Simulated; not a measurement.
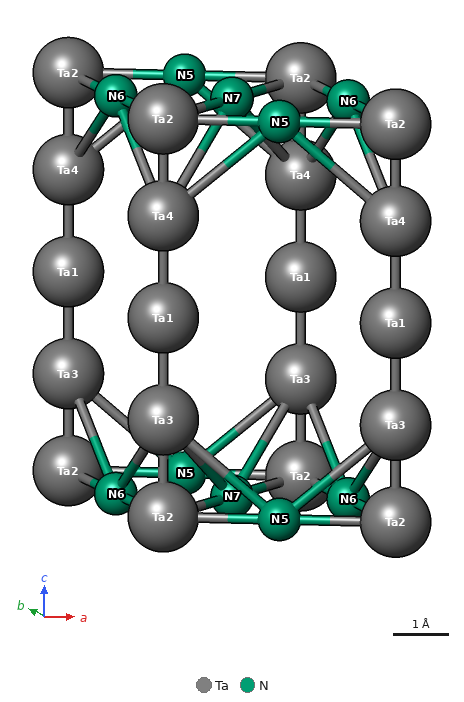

**Figure 1.** The structure as given in the input (ball-and-stick view of the cell of the calculation, seen slightly off an axis; atoms are numbered from 1 in the order of the input).

## Single-point calculation of Ta4N3 (part 1 of 2)

- system: Ta4N3 (P6/mmm, 7 atoms in the cell)
- method: DFT PBE, scalar-relativistic, plane waves, PAW, spin-polarised

The structure was made by a generator, so it may or may not be a known phase. Figures and captions count atoms from 1; the log counts them from 0 in places.

### Input
```yaml
crystal:
  lattice:
    - [4.30643847, 0.0, 0.0]
    - [-2.15321923, 3.72948511, 0.0]
    - [0.0, 0.0, 7.5125056]
  atoms:
    - { symbol: Ta, position: [0.0, 0.0, 0.5], spin: 1.0 }
    - { symbol: Ta, position: [0.0, 0.0, 0.0], spin: 1.0 }
    - { symbol: Ta, position: [0.0, 0.0, 0.24359823], spin: 1.0 }
    - { symbol: Ta, position: [0.0, 0.0, 0.75640177], spin: 1.0 }
    - { symbol: "N", position: [0.5, 0.0, 0.0] }
    - { symbol: "N", position: [0.0, 0.5, 0.0] }
    - { symbol: "N", position: [0.5, 0.5, 0.0] }
basis:
  ecutwfc: 420
kpoints:
  mp_grid: { grid: [6, 6, 2] }
hamiltonian:
  xc: pbe
scf:
  occupations: { method: gaussian, width: 0.1 }
  lower_state_search: "off"
output:
  forces: true
  stress: true
  eigenvalues: true
  populations: true
magnetization:
  spin_polarized: true
```

Launched with:
```bash
dft run input.yaml --threads 1 --pin off --max-ram 2560MiB --backend cpu --events-out ev --progress --plain --runs-dir out
```

### What the program printed
```
Engine: dft, x86_64-unknown-linux-gnu
Pseudopotentials: kind: paw
Pseudopotential: Ta, paw, valence charge 13, recommended cutoff 420 eV (normal), Ta.paw
Pseudopotential: N, paw, valence charge 5, recommended cutoff 420 eV (normal), N.paw
Functional definition: PBE
  parameter kappa = 0.804
  parameter beta = 0.06672455060314922
  exchange = pbe_x(kappa = kappa, mu = beta*pi^2/3)
  correlation = pbe_c(beta = beta)
Crystal: 7 atoms, lattice volume = 120.657 Å³
Basis set: ecut = 420 eV, 2335 PW (Γ), exchange–correlation on 60×60×108 points (8 copies of the dense FFT grid, shifted against one another)
Bands: 43, of which v1, the nominal top of the filled ones, is band 34 counted from 1 (33 counted from 0)
Symmetry: 24 space group operations
Space group: P6/mmm (ITA 191), of the structure as read, at distance tolerance 4.9e-5 Å
Magnetic group: BNS 191.233 (UNI 1463), of the structure as read, at distance tolerance 4.9e-5 Å
k-points: 14 of 72
Non-local potential: Ta, projectors of the file, l = 0: 3, l = 1: 2, l = 2: 2, l = 3: 1
Non-local potential: N, projectors of the file, l = 0: 2, l = 1: 2, l = 2: 1
PAW form: soft (Blöchl's): semilocal exchange-correlation on the pseudo side does not see the compensation charge
PAW one-centre angular grid: Ta, 590 points (default); XC on 64 Gauss nodes
PAW one-centre angular grid: N, 110 points (default); XC on 64 Gauss nodes
Initial density: superposition of atomic densities (chi_scale 0.1, normalization cell, long waves 18 % of neutral atoms (reshape's long-wave potential 1.18 eV rms, cloud 2.41 Å wide))
Starting moments: Σ|m| = 4 μB on 4 of 7 sites
Initial wavefunctions: pseudopotential atomic-orbital guess
Functional: x = pbe(κ = 0.804, μ = 0.2195149727645171), c = pbe(β = 0.06672455060314922)
SCF iter   1: F=—  HF=-40878.178858 eV  |F-HF|=—  |Δ(HF+E_count)|=         —  Δρ=1.59e-1 (↑1.29e-1 ↓1.59e-1)  dr2=3.90e2  dr2_m=1.15e0  M=0.922 μB ∫|m|=0.928 μB  β_m=0.30  ethr=3.10e-3  ⟨swp⟩=6.1  Hψ=5492  notcnv=0
preconditioner: auto → Kerker (q_TF=auto, 2.473 Å⁻¹)  [metal: Δε(μ)=0.010 eV  Ē_g=7.135 eV  σ=0.100 eV  W_gap=0.06  n_scr=34 (ndim 8)  ℏωp=20.0 eV  f_vac=0.000  D(μ)=4.55/eV (n_scr^D=36)]
spin=Collinear: Kerker preconditioning applied to the charge; magnetization (m = ρ↑ − ρ↓) channel mixes plain (no charge-response kernel on spin).
SCF iter   2: F=—  HF=-40846.162040 eV  |F-HF|=—  |Δ(HF+E_count)|=    3.20e1  Δρ=6.75e-2 (↑5.04e-2 ↓6.75e-2)  dr2=6.23e1  dr2_m=5.61e-1  M=0.774 μB ∫|m|=0.804 μB  β_m=0.30  ethr=3.10e-3  ⟨swp⟩=4.0  Hψ=3137  notcnv=0  defer=46
SCF iter   3: F=—  HF=-40841.278334 eV  |F-HF|=—  |Δ(HF+E_count)|=    4.88e0  Δρ=4.49e-2 (↑4.49e-2 ↓4.47e-2)  dr2=7.87e0  dr2_m=2.40e-1  M=0.943 μB ∫|m|=1.013 μB  β_m=0.30  ethr=3.10e-3  ⟨swp⟩=4.6  Hψ=3160  notcnv=0  defer=67
SCF iter   4: F=—  HF=-40842.943409 eV  |F-HF|=—  |Δ(HF+E_count)|=    1.67e0  Δρ=5.89e-2 (↑5.17e-2 ↓5.89e-2)  dr2=4.63e1  dr2_m=1.35e-1  M=0.787 μB ∫|m|=0.841 μB  β_m=0.30  ethr=3.10e-3  ⟨swp⟩=3.7  Hψ=2546  notcnv=0  defer=49
SCF iter   5: F=—  HF=-40839.434250 eV  |F-HF|=—  |Δ(HF+E_count)|=    3.51e0  Δρ=1.76e-2 (↑1.76e-2 ↓1.25e-2)  dr2=1.06e0  dr2_m=7.79e-2  M=0.649 μB ∫|m|=0.760 μB  β_m=0.30  ethr=3.10e-3  ⟨swp⟩=3.0  Hψ=2272  notcnv=0  defer=59
SCF iter   6: F=—  HF=-40839.463373 eV  |F-HF|=—  |Δ(HF+E_count)|=   2.91e-2  Δρ=1.26e-2 (↑1.10e-2 ↓1.26e-2)  dr2=2.38e0  dr2_m=2.12e-2  M=0.949 μB ∫|m|=1.002 μB  β_m=0.30  ethr=1.58e-3  ⟨swp⟩=2.3  Hψ=1720  notcnv=0  defer=57
SCF iter   7: F=—  HF=-40839.657291 eV  |F-HF|=—  |Δ(HF+E_count)|=   1.94e-1  Δρ=1.90e-2 (↑1.90e-2 ↓1.47e-2)  dr2=3.30e0  dr2_m=2.92e-2  M=0.633 μB ∫|m|=0.668 μB  β_m=0.30  ethr=1.58e-3  ⟨swp⟩=3.4  Hψ=2106  notcnv=0  defer=56
SCF iter   8: F=—  HF=-40839.363977 eV  |F-HF|=—  |Δ(HF+E_count)|=   2.93e-1  Δρ=9.32e-3 (↑9.32e-3 ↓8.24e-3)  dr2=7.14e-1  dr2_m=1.35e-2  M=0.601 μB ∫|m|=0.683 μB  β_m=0.30  ethr=1.58e-3  ⟨swp⟩=2.4  Hψ=1633  notcnv=0  defer=51
SCF iter   9: F=—  HF=-40839.354524 eV  |F-HF|=—  |Δ(HF+E_count)|=   9.45e-3  Δρ=9.24e-3 (↑8.07e-3 ↓9.24e-3)  dr2=1.08e0  dr2_m=3.23e-3  M=0.762 μB ∫|m|=0.807 μB  β_m=0.30  ethr=1.07e-3  ⟨swp⟩=2.4  Hψ=1555  notcnv=0  defer=50
SCF iter  10: F=—  HF=-40839.308190 eV  |F-HF|=—  |Δ(HF+E_count)|=   4.63e-2  Δρ=2.07e-3 (↑2.04e-3 ↓2.07e-3)  dr2=1.55e-2  dr2_m=3.34e-3  M=0.642 μB ∫|m|=0.715 μB  β_m=0.30  ethr=1.07e-3  ⟨swp⟩=1.1  Hψ=1419  notcnv=0  defer=50
SCF iter  11: F=—  HF=-40839.309815 eV  |F-HF|=—  |Δ(HF+E_count)|=   1.62e-3  Δρ=2.41e-3 (↑2.09e-3 ↓2.41e-3)  dr2=4.20e-2  dr2_m=1.91e-3  M=0.629 μB ∫|m|=0.700 μB  β_m=0.30  ethr=2.32e-5  ⟨swp⟩=1.7  Hψ=1254  notcnv=0  defer=50
Mixer restart at iter 11: flushing history
spin-set hold released at iteration 11 (site moments contracting): the magnetisation degrees of freedom join the quasi-Newton model from the next iteration; the mixer history was flushed
SCF iter  12: F=—  HF=-40839.309493 eV  |F-HF|=—  |Δ(HF+E_count)|=   3.22e-4  Δρ=1.89e-3 (↑1.89e-3 ↓1.60e-3)  dr2=1.23e-2  dr2_m=1.97e-3  M=0.560 μB ∫|m|=0.650 μB  β_m=0.27  ethr=2.32e-5  ⟨swp⟩=1.9  Hψ=1237  notcnv=0  defer=50
SCF iter  13: F=—  HF=-40839.309145 eV  |F-HF|=—  |Δ(HF+E_count)|=   3.48e-4  Δρ=1.17e-3 (↑1.16e-3 ↓1.17e-3)  dr2=1.36e-3  dr2_m=1.29e-3  M=0.560 μB ∫|m|=0.649 μB  β_m=0.10  ethr=1.84e-5  ⟨swp⟩=1.0  Hψ=1151  notcnv=0  defer=50
SCF iter  14: F=—  HF=-40839.309488 eV  |F-HF|=—  |Δ(HF+E_count)|=   3.43e-4  Δρ=1.04e-3 (↑1.04e-3 ↓9.98e-4)  dr2=5.14e-4  dr2_m=1.04e-3  M=0.533 μB ∫|m|=0.629 μB  β_m=0.13  ethr=2.03e-6  ⟨swp⟩=1.1  Hψ=1154  notcnv=0  defer=50
SCF iter  15: F=—  HF=-40839.310187 eV  |F-HF|=—  |Δ(HF+E_count)|=   6.98e-4  Δρ=7.95e-4 (↑7.95e-4 ↓7.60e-4)  dr2=2.60e-4  dr2_m=6.20e-4  M=0.476 μB ∫|m|=0.588 μB  β_m=0.22  ethr=7.68e-7  ⟨swp⟩=2.1  Hψ=1448  notcnv=0  defer=50
SCF iter  16: F=—  HF=-40839.311338 eV  |F-HF|=—  |Δ(HF+E_count)|=   1.15e-3  Δρ=4.16e-4 (↑4.16e-4 ↓3.86e-4)  dr2=1.68e-5  dr2_m=1.74e-4  M=0.333 μB ∫|m|=0.488 μB  β_m=0.42  ethr=3.88e-7  ⟨swp⟩=2.0  Hψ=2050  notcnv=0  defer=50
SCF iter  17: F=—  HF=-40839.312123 eV  |F-HF|=—  |Δ(HF+E_count)|=   7.85e-4  Δρ=2.98e-4 (↑2.98e-4 ↓2.19e-4)  dr2=1.37e-4  dr2_m=5.49e-5  M=0.125 μB ∫|m|=0.350 μB  β_m=0.71  ethr=2.51e-8  ⟨swp⟩=3.7  Hψ=3025  notcnv=0  defer=49
SCF iter  18: F=—  HF=-40839.312288 eV  |F-HF|=—  |Δ(HF+E_count)|=   1.65e-4  Δρ=1.66e-4 (↑1.66e-4 ↓1.30e-4)  dr2=6.35e-5  dr2_m=1.89e-5  M=0.036 μB ∫|m|=0.298 μB  β_m=0.86  ethr=2.51e-8  ⟨swp⟩=3.0  Hψ=2556  notcnv=0  defer=49
SCF iter  19: F=—  HF=-40839.312202 eV  |F-HF|=—  |Δ(HF+E_count)|=   8.58e-5  Δρ=1.06e-4 (↑1.06e-4 ↓8.24e-5)  dr2=6.77e-5  dr2_m=2.70e-6  M=-0.052 μB ∫|m|=0.248 μB  β_m=0.80  ethr=2.51e-8  ⟨swp⟩=3.0  Hψ=2580  notcnv=0  defer=49
SCF iter  20: F=—  HF=-40839.312212 eV  |F-HF|=—  |Δ(HF+E_count)|=   1.04e-5  Δρ=7.19e-5 (↑4.38e-5 ↓7.19e-5)  dr2=4.98e-5  dr2_m=4.98e-7  M=-0.017 μB ∫|m|=0.272 μB  β_m=0.84  ethr=2.51e-8  ⟨swp⟩=2.0  Hψ=2032  notcnv=0  defer=49
SCF iter  21: F=—  HF=-40839.312211 eV  |F-HF|=—  |Δ(HF+E_count)|=   1.43e-6  Δρ=6.60e-5 (↑1.84e-5 ↓6.60e-5)  dr2=1.55e-5  dr2_m=1.20e-6  M=-0.000 μB ∫|m|=0.286 μB  β_m=0.82  ethr=2.51e-8  ⟨swp⟩=2.0  Hψ=1567  notcnv=0  defer=49
SCF iter  22: F=—  HF=-40839.312215 eV  |F-HF|=—  |Δ(HF+E_count)|=   3.94e-6  Δρ=8.98e-5 (↑8.98e-5 ↓4.45e-5)  dr2=4.52e-5  dr2_m=7.01e-7  M=-0.026 μB ∫|m|=0.274 μB  β_m=0.73  ethr=2.31e-8  ⟨swp⟩=2.0  Hψ=1893  notcnv=0  defer=49  recentre
SCF iter  23: F=—  HF=-40839.312213 eV  |F-HF|=—  |Δ(HF+E_count)|=   1.42e-6  Δρ=3.36e-5 (↑9.41e-6 ↓3.36e-5)  dr2=2.52e-6  dr2_m=4.60e-7  M=-0.013 μB ∫|m|=0.280 μB  β_m=0.86  ethr=2.31e-8  ⟨swp⟩=2.0  Hψ=1534  notcnv=0  defer=49
SCF iter  24: F=—  HF=-40839.312215 eV  |F-HF|=—  |Δ(HF+E_count)|=   1.51e-6  Δρ=2.86e-5 (↑8.30e-6 ↓2.86e-5)  dr2=1.39e-6  dr2_m=3.02e-7  M=-0.011 μB ∫|m|=0.287 μB  β_m=0.89  ethr=3.76e-9  ⟨swp⟩=2.0  Hψ=1641  notcnv=0  defer=49
SCF iter  25: F=—  HF=-40839.312217 eV  |F-HF|=—  |Δ(HF+E_count)|=   2.32e-6  Δρ=1.28e-5 (↑1.28e-5 ↓7.72e-6)  dr2=6.16e-7  dr2_m=7.92e-8  M=-0.002 μB ∫|m|=0.305 μB  β_m=0.97  ethr=2.08e-9  ⟨swp⟩=3.0  Hψ=2435  notcnv=0  defer=49
SCF iter  26: F=—  HF=-40839.312218 eV  |F-HF|=—  |Δ(HF+E_count)|=   3.07e-7  Δρ=6.91e-6 (↑6.91e-6 ↓4.55e-6)  dr2=4.01e-7  dr2_m=1.14e-8  M=0.000 μB ∫|m|=0.310 μB  β_m=0.88  ethr=9.20e-10  ⟨swp⟩=2.0  Hψ=1880  notcnv=0  defer=49
iter 27 did not close the SCF: its close was put off for a magnetic moment that had not settled (scf_convergence_deferred on its scf_iter line)
SCF iter  27: F=-40839.312218 eV  HF=-40839.312218 eV  |F-HF|=4.62e-8  |Δ(HF+E_count)|=   6.85e-8  Δρ=3.02e-6 (↑3.02e-6 ↓1.66e-6)  dr2=5.49e-8  dr2_m=2.39e-9  M=0.003 μB ∫|m|=0.314 μB  β_m=0.87  ethr=1.49e-10  ⟨swp⟩=10.3  Hψ=6014  notcnv=0
iter 28 did not close the SCF: its close was put off for a magnetic moment that had not settled (scf_convergence_deferred on its scf_iter line)
SCF iter  28: F=-40839.312218 eV  HF=-40839.312218 eV  |F-HF|=1.32e-9  |Δ(HF+E_count)|=   7.52e-9  Δρ=1.05e-6 (↑8.38e-7 ↓1.05e-6)  dr2=2.61e-9  dr2_m=6.41e-10  M=0.003 μB ∫|m|=0.314 μB  β_m=0.91  ethr=8.19e-11  ⟨swp⟩=2.1  Hψ=3596  notcnv=0
iter 29 did not close the SCF: its close was put off for a magnetic moment that had not settled (scf_convergence_deferred on its scf_iter line)
SCF iter  29: F=-40839.312218 eV  HF=-40839.312218 eV  |F-HF|=7.13e-10  |Δ(HF+E_count)|=   2.48e-9  Δρ=5.18e-7 (↑5.18e-7 ↓4.23e-7)  dr2=1.04e-9  dr2_m=1.72e-10  M=0.003 μB ∫|m|=0.315 μB  β_m=0.96  ethr=3.89e-12  ⟨swp⟩=1.0  Hψ=3450  notcnv=0
SCF iter  30: F=-40839.312218 eV  HF=-40839.312218 eV  |F-HF|=1.41e-9  |Δ(HF+E_count)|=  6.69e-10  Δρ=4.47e-7 (↑4.47e-7 ↓4.15e-7)  dr2=1.58e-9  dr2_m=5.20e-11  M=0.004 μB ∫|m|=0.315 μB  ethr=1.56e-12  ⟨swp⟩=1.0  Hψ=3137  notcnv=0
SCF 1 converged in 30 iterations: F = -40839.312218 eV  dr2 = 1.58e-9
  greatest PAW one-centre occupation: 0.999 electrons in one spin orbital (limit 2), on the Ta atom at site 0 (counted from 0), in its partial waves of l = 0
```

The PBE single point behind this (7 atoms in its input) took 12 s (wall time) on one thread of Intel Xeon 6975P-C (Granite Rapids), with a peak memory of 0.45 GiB. The host was shared with other jobs. The program was a development build.
